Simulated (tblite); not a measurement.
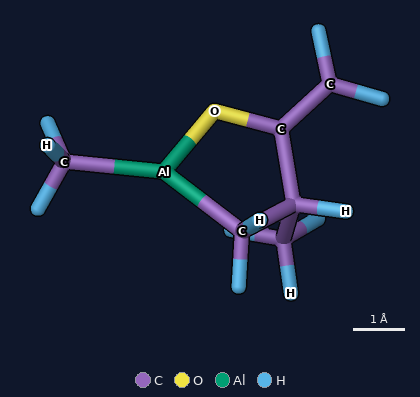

Fig. 1: The structure (stick view, seen at a tilt). Sticks mark near contacts.

## Frequency calculation, with input and output: C6H11AlO

The run: frequency calculation of C6H11AlO. Method and program: GFN2-xTB harmonic vibrations, gas phase (tblite 0.8.0).

It belongs to a series of runs on one base structure; here: B replaced by Al.

The input:
```
{"job": {"kind": "ir", "xc": "GFN2-xTB", "basis": "xTB"}, "charge": 0, "multiplicity": 1}
C     -2.076767    -1.765873     0.139079
C     -1.042911    -0.939293     0.101135
O      0.191815    -1.341409    -0.297905
Al     1.421911    -0.235551     0.113153
C      3.296718    -0.516178    -0.435712
C      0.178988     0.964426     1.156189
C     -1.128949     0.541522     0.458307
C     -1.294673     1.318993    -0.845297
H     -3.047220    -1.428364     0.454270
H     -1.977066    -2.798508    -0.143844
H      3.891751    -0.921828     0.386096
H      3.782310     0.407565    -0.756152
H      3.353222    -1.230532    -1.262146
H      0.286360     2.052001     1.138100
H      0.130812     0.678794     2.215824
H     -2.006809     0.704227     1.090680
H     -0.426576     1.126020    -1.485881
H     -2.191161     1.003692    -1.374299
H     -1.351559     2.389544    -0.659060
```

The first line tells a small driver script what to run in tblite; the rest is the geometry in Å.

Run on 1 CPU thread, shared host.

Run as:
```bash
OMP_NUM_THREADS=1 python <driver script> task.json out
```

Output:
```
mode    cm-1     km/mol
  1     -12.8      0.03
  2      63.3      0.73
  3      93.6      0.57
  4     111.6      1.85
  5     188.3      9.76
  6     241.9      1.80
  7     249.2      1.92
  8     298.4     13.75
  9     335.8     12.92
 10     396.2      7.24
 11     506.5      1.37
 12     532.6      3.50
 13     570.5     56.45
 14     590.3     43.25
 15     610.6     74.28
 16     631.5     26.69
 17     711.2    147.45
 18     716.2     15.98
 19     766.8    122.73
 20     809.2     46.34
 21     841.4     36.50
 22     931.1      4.50
 23     976.4    112.39
 24     985.6      2.38
 25    1016.8      6.95
 26    1074.3     28.09
 27    1119.4     11.90
 28    1170.3      1.53
 29    1230.8    101.06
 30    1263.6     22.94
 31    1275.4      1.15
 32    1285.4      2.23
 33    1392.8      8.31
 34    1399.1      1.87
 35    1439.6      1.82
 36    1448.5      1.81
 37    1449.6      1.05
 38    1483.7      1.26
 39    1490.4      2.76
 40    1711.5    118.91
 41    2886.9     27.21
 42    2923.0     25.51
 43    2933.7    112.19
 44    2941.9      9.32
 45    2946.3     47.01
 46    2953.6     25.93
 47    2965.3     28.01
 48    3019.7     40.95
 49    3033.7     27.30
 50    3117.8     12.53
 51    3150.3     35.91
```

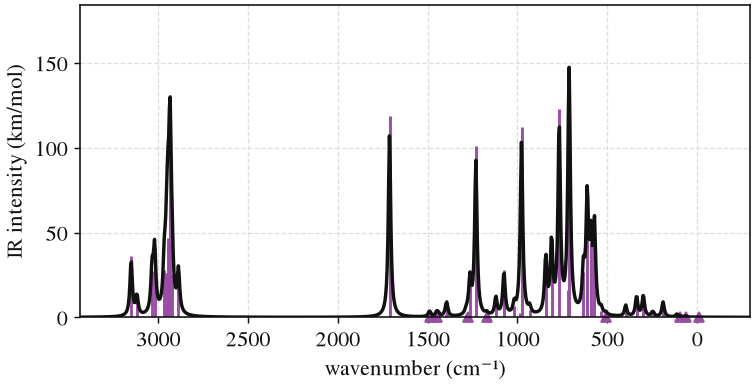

Fig. 2: Harmonic infrared spectrum, unscaled: sticks (degenerate modes added up, dark ones marked on the axis) with a Lorentzian envelope of 16 cm⁻¹ full width, scaled to the tallest stick; imaginary modes are drawn at negative wavenumbers. 51 modes from 13i to 3150 cm⁻¹, 1 imaginary beyond 8i (13i cm⁻¹): not a clean minimum; so soft a mode can be a shallow saddle, an incomplete relaxation or noise of the force constants. The strongest line is at 711 cm⁻¹ (147 km/mol).

Summary:

| quantity | value |
| --- | --- |
| outcome | converged |
| total energy | −642.0584 eV |
| zero-point energy | 94.7540 kcal/mol |
| wall time | 1.3 s |
| peak memory | 0.18 GiB |

Hardware: one thread of Arm Neoverse N1. The machine was shared with other jobs.
